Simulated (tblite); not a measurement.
# Frequency calculation, with input and output: C6H13BOSi

The run: frequency calculation of C6H13BOSi. Method and program: GFN2-xTB harmonic vibrations, gas phase (tblite 0.8.0).

It belongs to a series of runs on one base structure; here: H on Si replaced by OCH3.

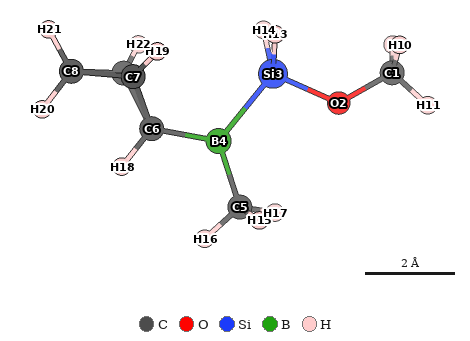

**Figure 1.** The structure (ball-and-stick view, seen on its broad side; atoms are numbered from 1 in the order of the input). Bond lengths as drawn: B–C 1.55 to 1.57 Å, B–Si 1.95 Å, C–C 1.46 to 1.52 Å, C–H 1.07 to 1.09 Å, C–O 1.39 Å, H–Si 1.49 Å and O–Si 1.64 Å.

Results in brief

- outcome: converged
- total energy: −719.6911 eV
- zero-point energy: 108.6690 kcal/mol
- hardware: 1 CPU thread, shared host
- wall time: 1.7 s
- peak memory: 0.18 GiB

The input
```
{"job": {"kind": "ir", "xc": "GFN2-xTB", "basis": "xTB"}, "charge": 0, "multiplicity": 1}
C      3.828304    -0.080361     0.523536
O      2.490177    -0.456405     0.554726
Si     1.226855     0.367773    -0.076526
B     -0.345643    -0.722135     0.324727
C     -0.258050    -2.094584     1.087695
C     -1.742802    -0.191309    -0.098444
C     -2.009618     1.304161    -0.091162
C     -3.178409     1.277938    -1.025089
C     -1.883661     0.615773    -1.377481
H      3.968892     0.898950     0.987901
H      4.408616    -0.824379     1.071364
H      4.191673    -0.026883    -0.505957
H      1.258416     1.745211     0.477871
H      1.515853     0.637834    -1.508513
H     -0.121809    -1.884991     2.150532
H     -1.146409    -2.718874     1.000696
H      0.609158    -2.684330     0.797573
H     -2.616930    -0.802003     0.141339
H     -1.493125     2.102619     0.392768
H     -4.036611     0.661137    -0.779835
H     -3.438137     2.194718    -1.540639
H     -1.237148     0.699528    -2.222361
```

The first line tells a small driver script what to run in tblite; the rest is the geometry in Å.

Launch command:
```bash
OMP_NUM_THREADS=1 python <driver script> task.json out
```

The program's output
```
mode    cm-1     km/mol
  1       7.3      0.79
  2      32.6      1.72
  3      58.9      0.45
  4      75.2      0.26
  5      87.8      1.25
  6     110.3      0.61
  7     132.3      0.65
  8     145.4      1.32
  9     220.7      2.74
 10     268.6      5.95
 11     327.7     16.95
 12     336.5      5.13
 13     461.6      5.69
 14     487.6     21.71
 15     580.6     31.10
 16     639.0     37.50
 17     748.7      8.69
 18     757.5     63.71
 19     768.4     68.27
 20     778.1    354.98
 21     812.5      1.83
 22     857.5     18.56
 23     873.6    204.46
 24     893.7      6.88
 25     939.7      0.12
 26     943.0      4.85
 27     980.4      2.71
 28     994.8      6.95
 29    1060.0     30.35
 30    1091.5     49.41
 31    1092.4      8.94
 32    1100.0      0.52
 33    1125.0      0.15
 34    1132.1    161.34
 35    1135.6      5.08
 36    1151.4     58.22
 37    1163.7     91.20
 38    1251.3     30.66
 39    1339.4     47.42
 40    1381.7     26.03
 41    1402.3      6.38
 42    1419.0      0.18
 43    1473.3      3.69
 44    1485.4      4.64
 45    1488.0      3.81
 46    1495.0      0.80
 47    1502.8      2.49
 48    2041.4    480.25
 49    2096.7    198.39
 50    2921.1     75.81
 51    2939.8     43.79
 52    2955.0     46.46
 53    2981.7     39.23
 54    2982.7     17.02
 55    3011.2      8.54
 56    3011.8     94.25
 57    3029.2     14.53
 58    3053.0     53.74
 59    3184.2     29.11
 60    3197.1     22.12
```

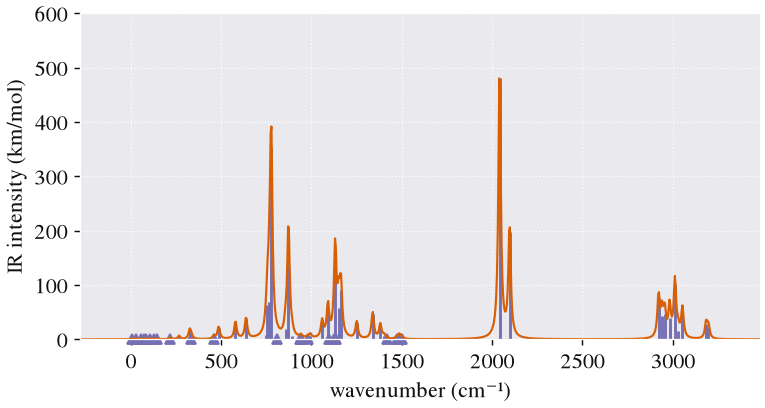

**Figure 2.** Harmonic infrared spectrum, unscaled: sticks (degenerate modes added up, dark ones marked on the axis) with a Lorentzian envelope of 16 cm⁻¹ full width, scaled to the tallest stick. 60 modes from 7 to 3197 cm⁻¹, none imaginary. The strongest line is at 2041 cm⁻¹ (480 km/mol).

Hardware used: one thread of Arm Neoverse N1. The machine was shared with other jobs.
